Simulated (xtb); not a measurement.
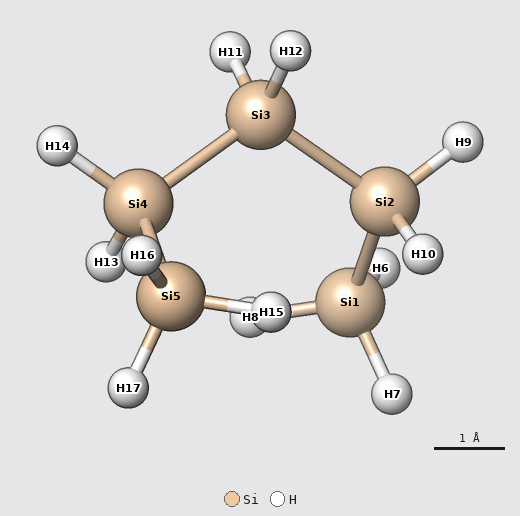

*The input geometry (ball-and-stick view, seen at a tilt; atoms are numbered from 1 in the order of the input).*

Bond lengths as drawn: H–Si 1.46 to 1.47 Å and Si–Si 2.31 to 2.32 Å.

## Run report: Si₅H₁₂ (charge +1), energy and gradient calculation

- system: Si₅H₁₂ (n-SiSiSiSiSiH12), charge +1, multiplicity 2
- method: GFN1-xTB (xtb 6.7.1)

The geometry is that of the parent species in another charge or spin state. The geometry comes from this level: GFN2-xTB.

The input (coord)
```
$coord
      0.449943790273      1.808524593051      5.381996694718  si
      2.540585596469     -0.923622540672      2.685281925832  si
     -0.049302954591     -3.228086857869     -0.012717856819  si
     -2.556119145214     -0.738807325684     -2.623317806205  si
     -0.397277123180      1.826231326838     -5.424156484558  si
      0.243113265933      0.834370775806      7.964609800199  h
      1.632421015497      4.301394604873      5.588883910842  h
     -2.143213986983      2.247451280017      4.504218909829  h
      4.219361593803     -2.589926345583      4.147589795590  h
      4.329929469355      0.522452581675      1.115618714934  h
     -1.610254528055     -4.960946816890      1.504751118517  h
      1.447964848472     -4.966956145966     -1.583949540400  h
     -4.163161138857      0.839132885640     -0.984112673921  h
     -4.415760829936     -2.280672665288     -3.999227397546  h
      2.212661422063      2.218576264833     -4.575008050458  h
     -0.237028347812      0.746385127443     -7.967746745566  h
     -1.503881844500      4.344499257776     -5.722733212249  h
$end
```

File .CHRG
```
1
```

File .UHF
```
1
```

Run on 1 thread of Arm Neoverse V2, 128 GiB of memory available, shared host.

Launched with:
```bash
xtb coord --gfn 1 --grad > run.log 2> xtb.err
```

Log
```
* xtb version 6.7.1
   ID    Z sym.   atoms
    1   14 si     1-5
    2    1 h      6-17

           -------------------------------------------------
          |                Calculation Setup                |
           -------------------------------------------------

          program call               : xtb coord --gfn 1 --grad
          coordinate file            : coord
          omp threads                :                     1

           -------------------------------------------------
          |                 G F N 1 - x T B                 |
           -------------------------------------------------

      * Hamiltonian:
        H0-scaling (s, p, d)           1.850000    2.250000    2.000000
        zeta-weighting                 0.000000
      * Dispersion:
        s8                             2.400000
        a1                             0.630000
        a2                             5.000000
        s9                             0.000000
      * Repulsion:
        kExp                           1.500000
        rExp                           1.000000
      * Coulomb:
        alpha                          2.000000
        third order                    atomic
        anisotropic                    false
      * Halogen bond correction:
        rad-scale                      1.300000
        damping                        0.440000

          ...................................................
          :                      SETUP                      :
          :.................................................:
          :  # basis functions                  74          :
          :  # atomic orbitals                  69          :
          :  # shells                           39          :
          :  # electrons                        31          :
          :  # halogen bonds                     0          :
          :  max. iterations                   250          :
          :  Hamiltonian                  GFN1-xTB          :
          :  restarted?                      false          :
          :  GBSA solvation                  false          :
          :  PC potential                    false          :
          :  electronic temp.          300.0000000     K    :
          :  accuracy                    1.0000000          :
          :  -> integral cutoff          0.2500000E+02      :
          :  -> integral neglect         0.1000000E-07      :
          :  -> SCF convergence          0.1000000E-05 Eh   :
          :  -> wf. convergence          0.2000000E-04 e    :
          :  Broyden damping             0.4000000          :
          :  net charge                          1          :
          :  unpaired electrons                  1          :
          ...................................................

 iter      E             dE          RMSdq      gap      omega  full diag
   1    -15.2819715 -0.152820E+02  0.494E+00    3.21       0.0  T
   2    -15.3471392 -0.651678E-01  0.267E+00    2.86       1.0  T
   3    -15.3497798 -0.264053E-02  0.688E-01    2.73       1.0  T
   4    -15.3518266 -0.204683E-02  0.207E-01    2.79       1.0  T
   5    -15.3525381 -0.711523E-03  0.334E-02    2.80       1.0  T
   6    -15.3525543 -0.161514E-04  0.135E-02    2.79       1.8  T
   7    -15.3525562 -0.193364E-05  0.703E-03    2.79       3.5  T
   8    -15.3525568 -0.590078E-06  0.266E-03    2.79       9.1  T
   9    -15.3525569 -0.719805E-07  0.233E-04    2.79     104.2  T
  10    -15.3525569 -0.434691E-09  0.906E-05    2.79     267.8  T
  11    -15.3525569 -0.671232E-10  0.322E-05    2.79     752.5  T

   *** convergence criteria satisfied after 11 iterations ***

         #    Occupation            Energy/Eh            Energy/eV
      -------------------------------------------------------------
         1        2.0000           -0.8356651             -22.7396
       ...           ...                  ...                  ...
        10        2.0000           -0.6171883             -16.7945
        11        2.0000           -0.6139905             -16.7075
        12        2.0000           -0.6138983             -16.7050
        13        2.0000           -0.5964033             -16.2290
        14        2.0000           -0.5794547             -15.7678
        15        1.9998           -0.5600590             -15.2400
        16        1.0002           -0.5439757             -14.8023 (HOMO)
        17                         -0.4412879             -12.0081 (LUMO)
        18                         -0.4345052             -11.8235
        19                         -0.4193856             -11.4121
        20                         -0.4138480             -11.2614
        21                         -0.4103458             -11.1661
       ...                                ...                  ...
        69                          1.8787424              51.1232
      -------------------------------------------------------------
                  HL-Gap            0.1026878 Eh            2.7943 eV
             Fermi-level           -0.5223246 Eh          -14.2132 eV

 SCC (total)                   0 d,  0 h,  0 min,  0.022 sec
 SCC setup                      ...        0 min,  0.000 sec (  0.520%)
 Dispersion                     ...        0 min,  0.000 sec (  0.189%)
 classical contributions        ...        0 min,  0.000 sec (  0.051%)
 integral evaluation            ...        0 min,  0.005 sec ( 21.737%)
 iterations                     ...        0 min,  0.008 sec ( 35.012%)
 molecular gradient             ...        0 min,  0.009 sec ( 40.977%)
 printout                       ...        0 min,  0.000 sec (  1.463%)

         :::::::::::::::::::::::::::::::::::::::::::::::::::::
         ::                     SUMMARY                     ::
         :::::::::::::::::::::::::::::::::::::::::::::::::::::
         :: total energy             -15.216157054696 Eh    ::
         :: gradient norm              0.028021910728 Eh/a0 ::
         :: HOMO-LUMO gap              2.794277320562 eV    ::
         ::.................................................::
         :: SCC energy               -15.352556867292 Eh    ::
         :: -> electrostatic           0.097859341829 Eh    ::
         :: repulsion energy           0.144652441086 Eh    ::
         :: dispersion energy         -0.008252628490 Eh    ::
         :: halogen bond corr.         0.000000000000 Eh    ::
         :: add. restraining           0.000000000000 Eh    ::
         :: total charge               1.000000000000 e     ::
         :::::::::::::::::::::::::::::::::::::::::::::::::::::

           -------------------------------------------------
          |                Property Printout                |
           -------------------------------------------------

    * Orbital Energies and Occupations

         #    Occupation            Energy/Eh            Energy/eV
      -------------------------------------------------------------
         1        2.0000           -0.8356651             -22.7396
       ...           ...                  ...                  ...
         4        2.0000           -0.7624441             -20.7472
         5        2.0000           -0.7417989             -20.1854
         6        2.0000           -0.6311039             -17.1732
         7        2.0000           -0.6284956             -17.1022
         8        2.0000           -0.6267612             -17.0550
         9        2.0000           -0.6178032             -16.8113
        10        2.0000           -0.6171883             -16.7945
        11        2.0000           -0.6139905             -16.7075
        12        2.0000           -0.6138983             -16.7050
        13        2.0000           -0.5964033             -16.2290
        14        2.0000           -0.5794547             -15.7678
        15        1.9998           -0.5600590             -15.2400
        16        1.0002           -0.5439757             -14.8023 (HOMO)
        17                         -0.4412879             -12.0081 (LUMO)
        18                         -0.4345052             -11.8235
        19                         -0.4193856             -11.4121
        20                         -0.4138480             -11.2614
        21                         -0.4103458             -11.1661
        22                         -0.4007983             -10.9063
        23                         -0.3825393             -10.4094
        24                         -0.3662888              -9.9672
        25                         -0.3466986              -9.4341
        26                         -0.3363136              -9.1516
        27                         -0.3215450              -8.7497
       ...                                ...                  ...
        69                          1.8787424              51.1232
      -------------------------------------------------------------
                  HL-Gap            0.1026878 Eh            2.7943 eV
             Fermi-level           -0.5223246 Eh          -14.2132 eV

  Mulliken/CM5 charges         n(s)   n(p)   n(d)
     1      0.30648  0.05312   1.355  1.878  0.461
     2      0.26497  0.09452   1.378  1.873  0.485
     3      0.29094  0.12092   1.380  1.821  0.508
     4      0.26313  0.09264   1.377  1.875  0.485
     5      0.30713  0.05376   1.355  1.877  0.461
     6     -0.02714  0.05768   1.027  0.000  0.000
     7     -0.02796  0.05694   1.028  0.000  0.000
     8     -0.05412  0.03062   1.054  0.000  0.000
     9     -0.02786  0.05693   1.028  0.000  0.000
    10     -0.04571  0.03901   1.046  0.000  0.000
    11     -0.03326  0.05148   1.033  0.000  0.000
    12     -0.03353  0.05136   1.034  0.000  0.000
    13     -0.04682  0.03792   1.047  0.000  0.000
    14     -0.02807  0.05683   1.028  0.000  0.000
    15     -0.05349  0.03123   1.053  0.000  0.000
    16     -0.02760  0.05724   1.028  0.000  0.000
    17     -0.02709  0.05780   1.027  0.000  0.000

Wiberg/Mayer (AO) data.
largest (>0.10) Wiberg bond orders for each atom

 ---------------------------------------------------------------------------
     #   Z sym  total        # sym  WBO       # sym  WBO       # sym  WBO
 ---------------------------------------------------------------------------
     1  14      3.829 --     2      0.892     8      0.888     6      0.884
                             7      0.884     3      0.116
     2  14      3.945 --     1      0.892    10      0.867     9      0.866
                             3      0.854     4      0.141
     3  14      3.927 --    12      0.868    11      0.867     4      0.856
                             2      0.854     5      0.116     1      0.116
     4  14      3.949 --     5      0.893    13      0.867    14      0.866
                             3      0.856     2      0.141
     5  14      3.828 --     4      0.893    15      0.888    16      0.884
                            17      0.884     3      0.116
     6   1      0.982 --     1      0.884
     7   1      0.981 --     1      0.884
     8   1      0.986 --     1      0.888
     9   1      0.989 --     2      0.866
    10   1      0.989 --     2      0.867
    11   1      0.989 --     3      0.867
    12   1      0.989 --     3      0.868
    13   1      0.989 --     4      0.867
    14   1      0.989 --     4      0.866
    15   1      0.986 --     5      0.888
    16   1      0.982 --     5      0.884
    17   1      0.981 --     5      0.884
 ---------------------------------------------------------------------------

Topologies differ in total number of bonds
Writing topology from bond orders to xtbtopo.mol

 dipole moment from electron density (au)
     X       Y       Z
  -0.0008  -0.7062  -0.0013  total (Debye):    1.795

           -------------------------------------------------
          | TOTAL ENERGY              -15.216157054696 Eh   |
          | GRADIENT NORM               0.028021910728 Eh/α |
          | HOMO-LUMO GAP               2.794277320562 eV   |
           -------------------------------------------------

------------------------------------------------------------------------
------------------------------------------------------------------------
 total:
 *  cpu-time:     0 d,  0 h,  0 min,  0.030 sec
 * ratio c/w:     0.999 speedup
 SCF:
 *  cpu-time:     0 d,  0 h,  0 min,  0.022 sec
 * ratio c/w:     0.999 speedup
```

Standard error
```
normal termination of xtb
```

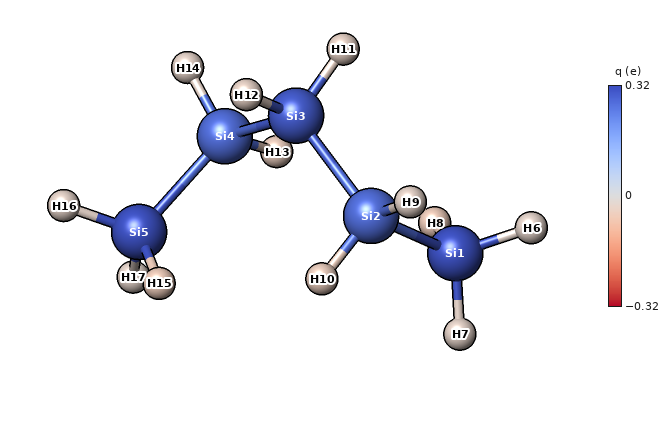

*Mulliken charges, as the colour of each atom (ball-and-stick view, seen at a tilt; atoms are numbered from 1 in the order of the input).*

By element: Si +0.26 to +0.31 and H −0.05 to −0.03 e.

Key numbers

| quantity | value |
| --- | --- |
| outcome | converged |
| electrons treated | 31 |
| total energy | −15.216157 hartree |
| dispersion energy | −0.008253 hartree |
| basis functions | 74 |
| largest force | 0.676 eV/Å |
| peak memory | 0.072 GiB |
